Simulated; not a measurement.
Input

```
crystal:
  periodic: [false, false, false]
  atoms:
    - symbol: C
      position_ang: [-1.651758, -0.254416, -2.853061]
    - symbol: Al
      position_ang: [-1.091672, -0.646701, -1.019653]
    - symbol: Cl
      position_ang: [-2.599416, -0.870170, 0.472985]
    - symbol: Si
      position_ang: [1.214043, -0.937337, -0.228741]
    - symbol: H
      position_ang: [-2.735665, -0.034961, -2.927652]
    - symbol: H
      position_ang: [-1.431208, -1.122677, -3.511918]
    - symbol: H
      position_ang: [-1.086438, 0.607290, -3.267721]
    - symbol: H
      position_ang: [1.407092, -2.306534, 0.375497]
    - symbol: H
      position_ang: [1.546073, 0.074288, 0.840699]
    - symbol: H
      position_ang: [2.225562, -0.779133, -1.337045]
basis:
  gaussian: {orbitals: def2-TZVPD}
hamiltonian: {xc: pbe0}
output: {forces: true, orbitals: {seedname: orbitals}}
```

Run with:

```sh
dft run input.yaml --threads 2 --pin off --max-ram 4350MiB --events-out events.jsonl --progress --plain --runs-dir runs
```

Geometry: PBE-D3(BJ)/def2-SVP.

The calculation used isolated molecule in a Gaussian basis; Kohn-Sham density functional theory, functional PBE0.

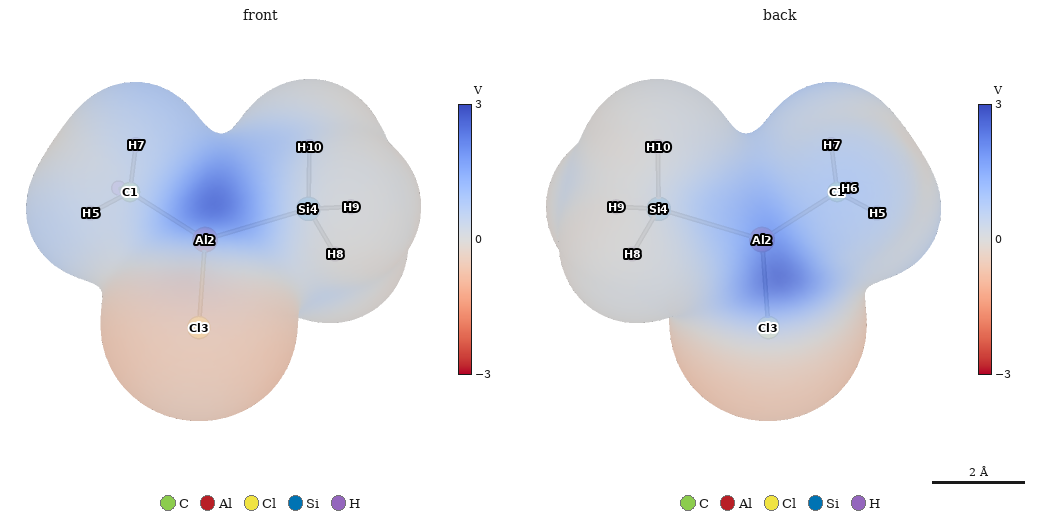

CH$_{6}$AlClSi (SMILES [CH3][Al]([SiH3])[Cl]). The molecular electrostatic potential painted on the density surface at 0.001 e/bohr³, seen from the front and from behind; red is negative and blue positive.

> Describe the electrostatic potential map.

The most negative region (about −0.6 V) lies over Cl3, the most positive (about +2.3 V) over Al2.

> What dipole moment does the calculation give?

Its dipole moment is 1.92 D.

Run time: the run behind this (10 atoms in its input) took 22 s (wall time) on 2 threads of AMD EPYC (Zen 3). The host was shared, and the program was a development build.
